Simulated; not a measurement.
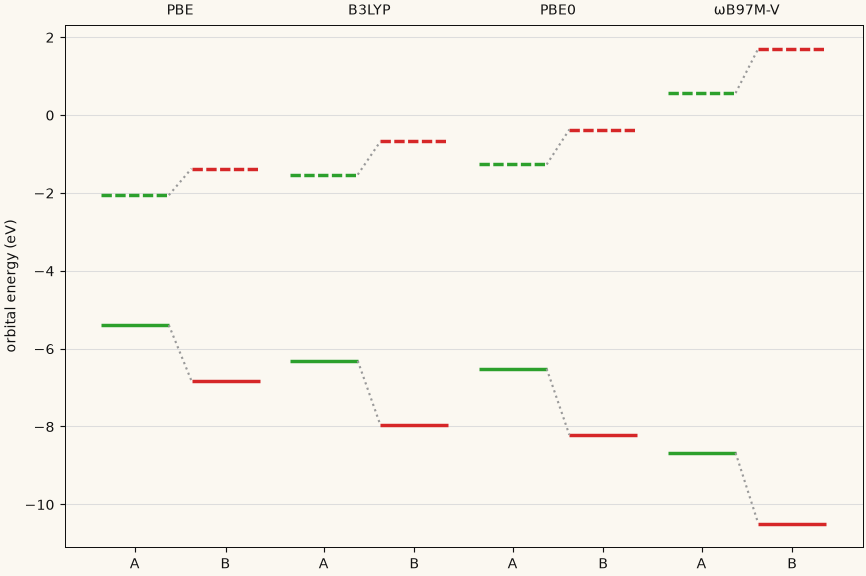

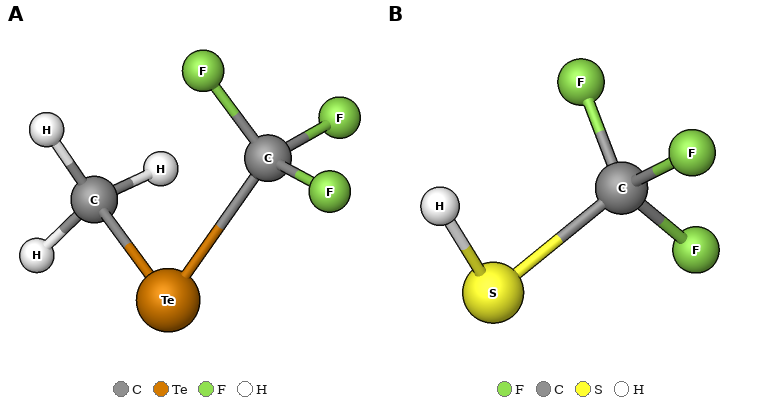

One change: A, C₂H₃F₃Te (SMILES C[Te]C(F)(F)F), becomes B, CHF₃S (SMILES FC(F)(F)S). CH₃Te (bound through Te) on C is replaced by SH. HOMO (solid) and LUMO (dashed) computed in def2-TZVPP at PBE0-D4/def2-TZVP geometries, both minima by their frequencies, gas phase. Empty levels above zero depend strongly on the basis.

What does the change do to HOMO and LUMO?

Answer. PBE: the HOMO falls by 1.43 eV, the LUMO rises by 0.68 eV, and the separation goes from 3.34 to 5.45 eV. B3LYP: the HOMO falls by 1.65 eV, the LUMO rises by 0.85 eV, and the separation goes from 4.78 to 7.29 eV. PBE0: the HOMO falls by 1.70 eV, the LUMO rises by 0.90 eV, and the separation goes from 5.24 to 7.84 eV. ωB97M-V: the HOMO falls by 1.82 eV, the LUMO rises by 1.14 eV, and the separation goes from 9.24 to 12.20 eV.

Do the functionals agree on the effect?

Answer. They agree on the direction for both levels; the HOMO shift lies between −1.82 and −1.43 eV and the LUMO shift between 0.68 and 1.14 eV, while the separations themselves differ by up to 6.7 eV between functionals.

Caveats: core potentials past krypton; spin-orbit coupling is left out, and with Te it can shift these values.
